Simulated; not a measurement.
# Metal on semiconductor: SiC/Zr, part 3 of 5

Aim: where the metal's Fermi level sits in the semiconductor's gap in SiC/Zr, and what the stack passes. The semiconductor is SiC zinc blende(111), undoped, with its far face capped by hydrogen, and the metal is Zr hcp(0001), in direct contact. After relaxation the nearest pair at the metal is Zr–Si at 3.08 Å, at a slant. The common net has a side of 3.097 Å, which strains the semiconductor by +0.0 % and the metal by -4.1 %, against typed lattice constants near PBE's. The first steps treat the bulk crystals alone.

PBE DFT, plane waves, PAW files (the session's first sound run).

So far. Step 2 (The strained electrode, 6 atoms, electrode SiC zinc …): Little changed from the start: no atom moved by 0.005 Å and no cell edge by 0.1 %.

### 4. Relaxation (continued)

Relaxation path:

```tsv
step	energy less that of the first step (eV)	largest force component (eV/Å)
1	0.0000	0.9007
2	-0.1162	0.4636
3	-0.1488	0.1307
4	-0.1498	0.0320
```

Forces are held to the 6 operations that the run works with; a distortion that breaks them can't arise in this run.

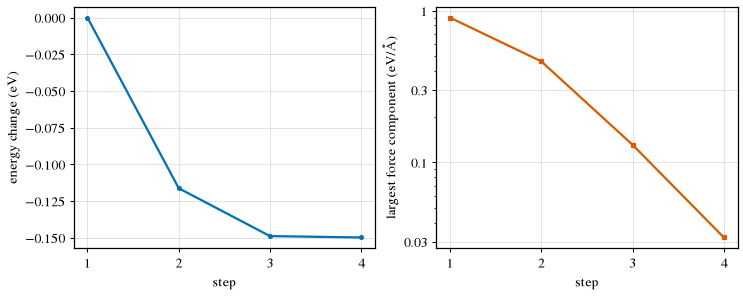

Energy and largest force along the relaxation.

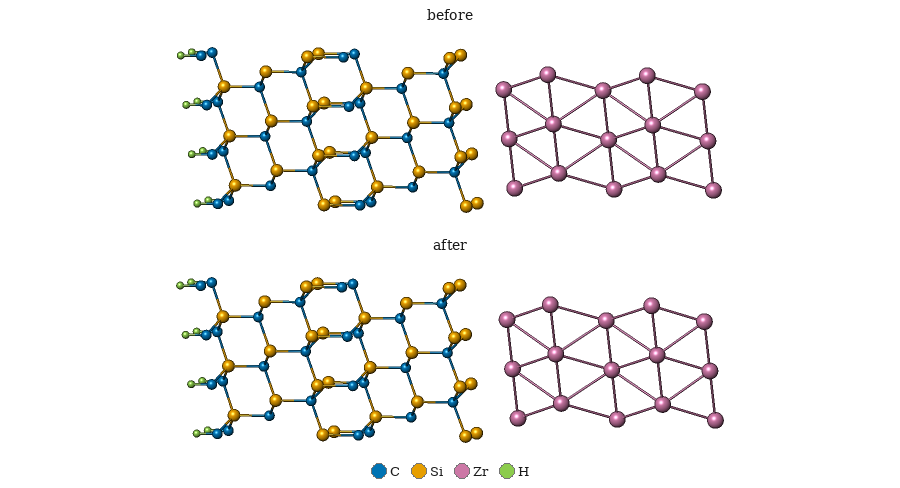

Before and after, at one scale. Bonds to atoms that aren't drawn are left out.

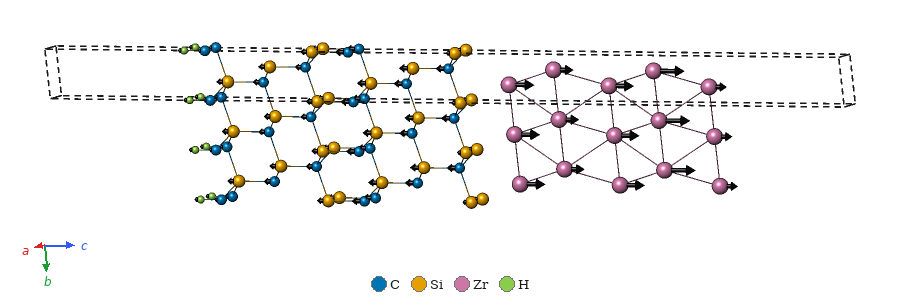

Displacements in the relaxation, exaggerated; the longest in the cell stands for 0.23 Å. Bonds to atoms that aren't drawn are left out. 1×3×1 cells are drawn. Some periodic images of atoms are drawn too.

The atoms that moved most (Å):

```tsv
atom	dx	dy	dz	length
Zr16	0.000	0.000	0.233	0.233
Zr13	0.000	0.000	0.178	0.178
Zr15	0.000	0.000	0.173	0.173
Zr14	0.000	0.000	0.127	0.127
Zr17	0.000	0.000	0.105	0.105
Si10	0.000	0.000	-0.084	0.084
Si8	0.000	0.000	-0.084	0.084
C11	0.000	0.000	-0.084	0.084
```

Numbers from this step:

* free energy: -26256.6484 eV
* Fermi energy: 7.273 eV

The largest force component on a free atom ends at 0.032 eV/Å. At one or more of this run's solves the program warned of density in the dipole ramp over its bound, where dipole, forces and levels can be off.

### 5. T(E) from the semiconductor into the metal, atomic planes in the barrier 6, gap between the electrodes 10.15 Å

This step: PBE DFT, plane waves, PAW files; ballistic transmission by layer matching between semi-infinite leads.

System of this step: SiC/Zr. The cell holds 33 atoms: 10 C, 10 Si, 12 Zr and 1 H. Its edges and angles: a = 3.097 Å, b = 3.097 Å, c = 70.653 Å, α = 90.0°, β = 90.0°, γ = 120.0°. Regions: left electrode, 14 atoms (7 C and 7 Si); barrier, 6 atoms (3 C and 3 Si); right electrode, 12 atoms (12 Zr). Vacuum lies along c.

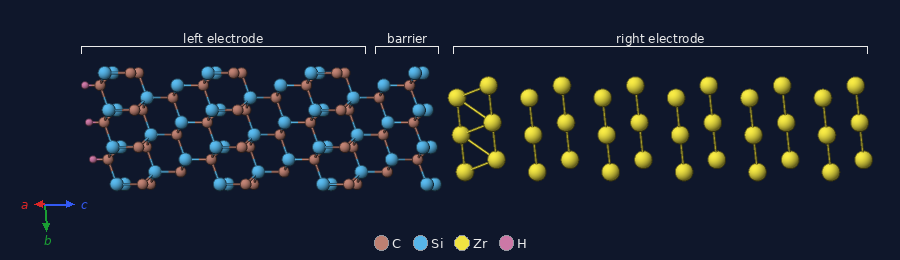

The cell of this step (carbon pink, silicon blue, zirconium yellow, hydrogen pink). Bonds to atoms that aren't drawn are left out. 1×3×1 cells are drawn. Some periodic images of atoms are drawn too.

The semiconductor is one lead and the metal the other. The lead's open channels mark its band edges against the Fermi level.

input.yaml

```yaml
crystal:
  lattice:
    - [3.097, 0.0, 0.0]
    - [-1.5485, 2.6820806755, 0.0]
    - [0.0, 0.0, 70.6529300386]
  atoms:
    - { symbol: C, position: [0.66666667, 0.33333333, 0.1146449269] }
    - { symbol: Si, position: [0.0, 0.0, 0.1235916094] }
    - { symbol: C, position: [0.0, 0.0, 0.1504349844] }
    - { symbol: Si, position: [0.33333333, 0.66666667, 0.159381667] }
    - { symbol: C, position: [0.33333333, 0.66666667, 0.186225042] }
    - { symbol: Si, position: [0.66666667, 0.33333333, 0.1951717245] }
    - { symbol: C, position: [0.66666667, 0.33333333, 0.2220150995] }
    - { symbol: Si, position: [0.0, 0.0, 0.2309617821] }
    - { symbol: C, position: [0.0, 0.0, 0.2578051571] }
    - { symbol: Si, position: [0.33333333, 0.66666667, 0.2667518396] }
    - { symbol: C, position: [0.33333333, 0.66666667, 0.2935952146] }
    - { symbol: Si, position: [0.66666667, 0.33333333, 0.3025418971] }
    - { symbol: C, position: [0.66666667, 0.33333333, 0.3293802574] }
    - { symbol: Si, position: [0.0, 0.0, 0.3383243323] }
    - { symbol: C, position: [0.0, 0.0, 0.3651930662] }
    - { symbol: Si, position: [0.33333333, 0.66666667, 0.3741317759] }
    - { symbol: C, position: [0.33333333, 0.66666667, 0.4009916205] }
    - { symbol: Si, position: [0.66666667, 0.33333333, 0.4099176879] }
    - { symbol: C, position: [0.66666667, 0.33333333, 0.4367738557] }
    - { symbol: Si, position: [0.0, 0.0, 0.4463850184] }
    - { symbol: Zr, position: [0.33333333, 0.66666667, 0.4819218735] }
    - { symbol: Zr, position: [0.66666667, 0.33333333, 0.5188416293] }
    - { symbol: Zr, position: [0.33333333, 0.66666667, 0.5571299826] }
    - { symbol: Zr, position: [0.66666667, 0.33333333, 0.5953293331] }
    - { symbol: Zr, position: [0.33333333, 0.66666667, 0.6335286836] }
    - { symbol: Zr, position: [0.66666667, 0.33333333, 0.6717280342] }
    - { symbol: Zr, position: [0.33333333, 0.66666667, 0.7099273847] }
    - { symbol: Zr, position: [0.66666667, 0.33333333, 0.7481267352] }
    - { symbol: Zr, position: [0.33333333, 0.66666667, 0.7863260857] }
    - { symbol: Zr, position: [0.66666667, 0.33333333, 0.8245254362] }
    - { symbol: Zr, position: [0.33333333, 0.66666667, 0.8627247867] }
    - { symbol: Zr, position: [0.66666667, 0.33333333, 0.9009241372] }
    - { symbol: H, position: [0.66666667, 0.33333333, 0.0990758628] }
kpoints:
  mp_grid: { grid: [12, 12, 1] }
scf:
  occupations: { method: fermi_dirac, width: 0.1 }
  max_iter: 150
hamiltonian:
  xc: pbe
efield:
  axis: 3
  dipole_correction: true
output:
  transmission:
    kmesh: [18, 18]
    e_range: [-2.5, 2.5]
    de: 0.05
    leads: [[5, 7], [26, 28]]
  dos: { projected: true, e_range: [-6, 5], de: 0.05 }
  write_potential: true
  write_density: true
  volumetric_format: npy
  elf: true
```

The run is started by

```bash
$ dft run input.yaml --threads 8 --pin off --max-ram 16384MiB --backend cpu --events-out ev --progress --plain --runs-dir out
```

Numbers of over 12 decimals in the logs are rounded to 6 here.

Log:

```text
[...]
Crystal: 33 atoms, lattice volume = 586.872 Å³
Basis set: ecut = 420 eV, 11421 PW (Γ)
Bands: 146, of which v1, the nominal top of the filled ones, is band 113 counted from 1 (112 counted from 0)
Symmetry: 6 space group operations
[...]
k-points: 19 of 144 (time reversal used)
[...]
SCF iter   1: F=—  HF=-59092.126497 eV  |F-HF|=—  |Δ(HF+E_count)|=         —  Δρ=6.03e-3  dr2=3.90e1  ethr=1.77e-3  p=-0.062 e·Å  D=-1.91e-2 V/Å  ΔV_dip=1.35 eV  dr2_dipole=1.21e1  V_vac-E_F(+/−)=4.28/3.03 eV  ⟨swp⟩=10.3  Hψ=14923  notcnv=0  defer=15
[...]
SCF iter  19: F=-59091.969237 eV  HF=-59091.969237 eV  |F-HF|=4.20e-8  |Δ(HF+E_count)|=   4.53e-9  Δρ=1.53e-6  dr2=7.42e-8  ethr=4.44e-11  p=-0.043 e·Å  D=-1.34e-2 V/Å  ΔV_dip=0.95 eV  dr2_dipole=4.83e-9  V_vac-E_F(+/−)=4.11/3.27 eV  ⟨swp⟩=16.7  Hψ=8781  notcnv=0
[...]
SCF 1 converged in 19 iterations: F = -59091.969237 eV  dr2 = 7.42e-8
[...]
transmission: 223 of 2220 steps passed
transmission: 445 of 2220 steps passed
[...]
transmission: 2220 of 2220 steps passed
WARN: The output density's exchange-correlation potential varies sharply where the density is thin. Do not read a vacuum level from v_tot or v_xc, or from such a field of the output density. On a cell that repeats whose density bears no net charge and no dipole along the vacuum's axis use v_es (v_loc + v_h of the components); under efield.dipole_correction with no amplitude use v_es + v_field, which holds any externa [...]
SCF converged after 19 iterations
Free energy (F): -59091.969237 eV
[...]
Internal energy: -59091.470050 eV  (E = F + TS)
E sigma→0 (E₀):  -59091.719643 eV
Entropy (-TS):   -0.499188 eV (-15.127 meV/atom)
Fermi energy:    9.700000 eV
Dipole field:    D = -0.013443 V/Å  (p = -0.043600 e·Å, saw-weighted, corrected)
Work function:   Φ+ = 4.1105 eV (in doubt: plateau slope 7.0e-1 eV/Å)   Φ− = 3.2709 eV
[...]
--- Band table (eV; the first three rows and the last of 19) ---
  k-point 0: bands = [... 109 lower, 9.9949, 10.0457, 10.2277, 10.3590, 10.7311, 10.7311, 10.7434, 10.7434, ... 29 higher]
  k-point 1: bands = [... 109 lower, 9.9359, 9.9699, 9.9938, 10.0714, 10.4777, 10.5033, 10.5290, 10.5757, ... 29 higher]
  k-point 2: bands = [... 109 lower, 9.6585, 9.7014, 9.7615, 9.8098, 9.9593, 10.0241, 10.1480, 10.2064, ... 29 higher]
  k-point 18: bands = [... 109 lower, 8.8484, 8.8990, 9.1187, 9.8028, 9.8090, 9.8175, 9.8191, 9.8304, ... 29 higher]
--- Transmission ---
  basis      : 73 plane waves across, 60 finite elements along
  points     : 37, standing for a mesh of 18 x 18
  energies   : 101 from -2.500000 to 2.500000 eV about the Fermi level, 0.050000 eV apart; the leads are filled to 0.000000 eV, and channels, transmission and decay are at 0.000000 eV
  crystal 0  : C1Si1, at the sites [5, 7], period 2.5287 Å, over 24.02 Å; its Hamiltonian steps by up to 3.6 meV
    offset         : up to 0.0000 Å between an atom of the period and one for which it stands
    channels       : 0.000000e0 a spin
    conductance    : none, the energies end too early or step too widely for 300 K: set another output.transmission.e_range or a lower de, or, where they end at an eighth of basis.ecutwfc, a higher one
    slowest decay  : 0.1663 /Å at (0.5000, 0.0000)
  crystal 1  : Zr2, at the sites [26, 28], period 5.3978 Å, over 29.69 Å; its Hamiltonian steps by up to 16.7 meV
[...]
channels       : 6.820988e-1 a spin
[...]
slowest decay  : 0.0019 /Å at (0.1111, 0.1111)
  junction   : crystal 0 to crystal 1, 19.48 to 48.11 Å
    transmission   : 0.000000e0 a spin
[...]
```

Wall time 3.9 min (8 threads of Intel Xeon at 2.10GHz (Emerald Rapids), shared host); peak memory 4.2 GiB; 18 min of CPU time.

Reading the cycles: dr2 is the Hartree energy of the density residual (eV), the measure of convergence; HF is the Harris–Foulkes estimate of the energy, which meets the free energy F at convergence.

Numbers from this step:

| Quantity | Value |
| --- | --- |
| free energy | -59091.9692 eV |
| Fermi energy | 9.700 eV |
| level to which the leads are filled | 0 eV from the Fermi level |
| transmission at the Fermi level (a spin, zone mean) | 0 |
| channels of the lower lead | 0 |
| channels of the upper lead | 0.6821 |
| potential step in the lower lead | 3.6 meV |
| potential step in the upper lead | 16.7 meV |

One spin. Transmission, zone mean against energy, zero at the Fermi level:

```tsv
energy (eV)	transmission, zone mean
-2.500	0.509
-2.200	0.448
-2.000	0.278
-1.500	0.0114
-1.000	0
-0.500	0
0.000	0
0.500	0.00838
0.700	0.0592
1.000	0.0479
1.500	0.146
2.000	0.120
2.500	0.0968
```

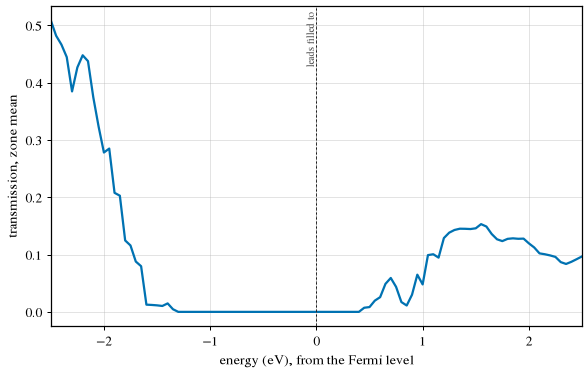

Transmission, zone mean against energy.

One spin. Table of open channels, zone mean by energy, zero at the Fermi level:

```tsv
energy (eV)	lower lead	upper lead
-2.5000	1.52	1.01
-2.2500	1.35	0.769
-2.0000	1.08	0.75
-1.7500	0.75	0.571
-1.5000	0.472	0.645
-1.2500	0.287	0.806
-1.0000	0.0648	0.917
-0.7500	0	1.21
-0.5000	0	1.19
-0.2500	0	0.830
0.0000	0	0.682
0.2500	0	1.26
0.5000	0.00926	1.27
0.7500	0.0648	1.19
1.0000	0.120	0.880
1.2500	0.176	0.830
1.5000	0.269	1.02
1.7500	0.343	1.11
2.0000	0.361	1.29
2.2500	0.528	1.15
2.5000	0.602	1.18
```

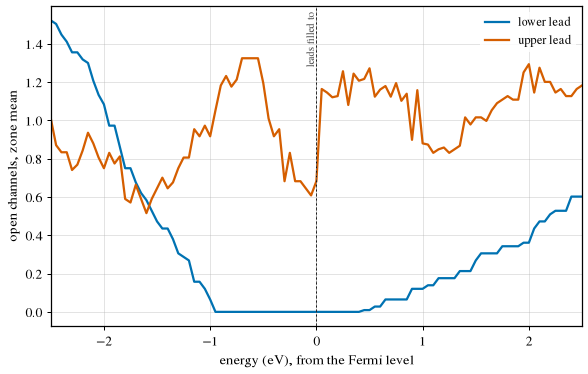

Open channels, zone mean, plotted against energy.

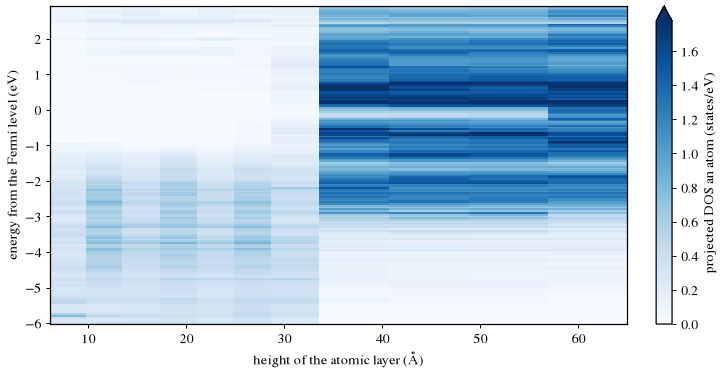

Projected DOS an atom over height of the atomic layer and energy from the Fermi level. Layers: H C Si C Si C Si C Si C Si C Si C Si C Si C Si C Si Zr Zr Zr Zr Zr Zr Zr Zr Zr Zr Zr Zr; projections on atoms miss part of the total, and the computed bands can run out at the top of the range; a column is the mean of 3 neighbouring layers, the last of those left over.

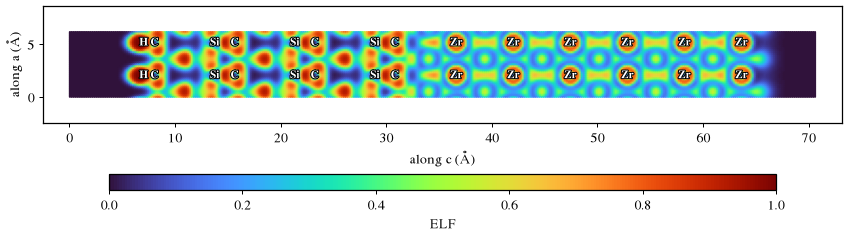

ELF in the ca plane at fractional y = 0.333, with atoms of C and Si and Zr and H within 0.2 Å of it. It is the smooth field of the valence electrons, not physical close to the nuclei.

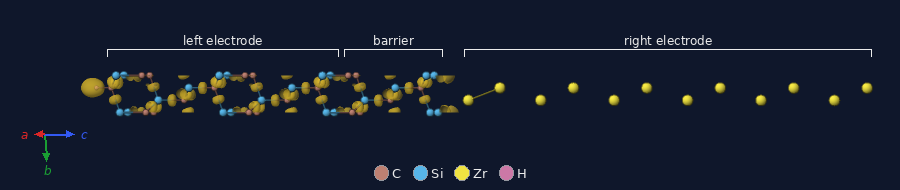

Surface of ELF = 0.85. Bonds to atoms that aren't drawn are left out. H lies hidden behind other atoms in this view.

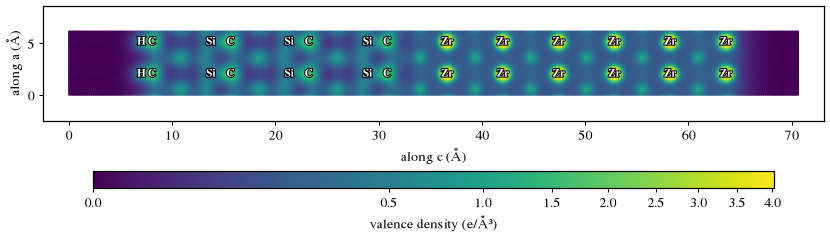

Valence density in the ca plane at fractional y = 0.333, with atoms of C and Si and Zr and H within 0.2 Å of it. It is the smooth field of the valence electrons, not physical close to the nuclei. The colour scale is stretched toward low values.

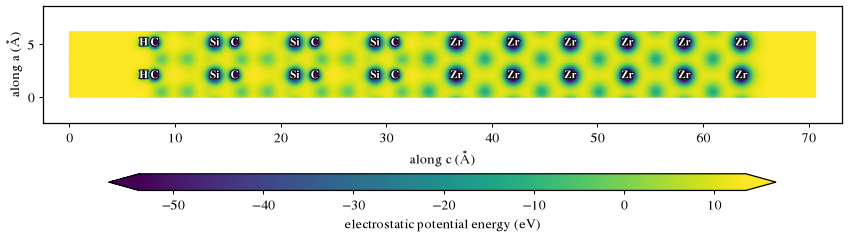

Electrostatic potential energy in the ca plane at fractional y = 0.333, with atoms of C and Si and Zr and H within 0.2 Å of it. With pseudopotentials it is smooth inside the atoms' cores, unlike the true potential.

The semiconductor's channels close between -1.00 and +0.45 eV. In the worse lead the potential repeats within 17 meV, which the program lets pass. At one or more of this run's solves the program warned of density in the dipole ramp over its bound, where dipole, forces and levels can be off.

(Continued in part 4 of 5.)

[Logs are printed without paths, hosts, clocks, repeated set-up lines and the standing remarks that a program may print on its own settings, such as how far it seeks lower states.]

[Hosts, paths, dates, database ids (printed as entryN), source tags and the programs' standing remarks are cut or masked in the printed files.]
